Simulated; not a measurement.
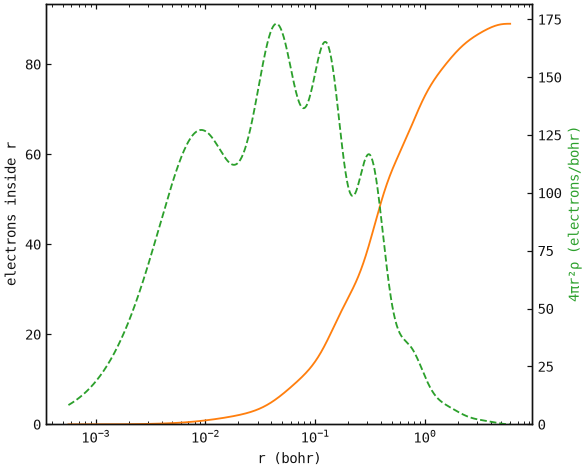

The neutral actinium atom in the configuration [Rn] 6d1 7s2 (high spin). It sits in a hard spherical wall of radius 6 bohr. All numbers are computed, not measured: scalar-relativistic Kohn-Sham, LDA (Slater exchange, Perdew-Wang correlation), spin-polarised, spherical densities, finite nucleus (the in-house radial solver).

```
Z 89
configuration [Rn] 6d1 7s2 7p0 7d0
relativity scalar-relativistic
functional lda,pw
spin polarised
nucleus finite rms 5.6697 fm
wall 6 bohr
c 137.035999084
```

The plot shows the number of electrons inside radius r (solid) and the radial density 4πr²ρ (dashed).

Read the plot.

The count levels off at 89 electrons. Half of them lie within 0.351 bohr, 90 % within 1.56 bohr and 99 % within 3.94 bohr. The radial density has minima at 0.0182, 0.0785 and 0.220 bohr, where the count stands at 1.8, 10.9 and 30.1; these part the shells that the density resolves.

Cost: the run behind this needed 0.25 s on one thread (processor not recorded).
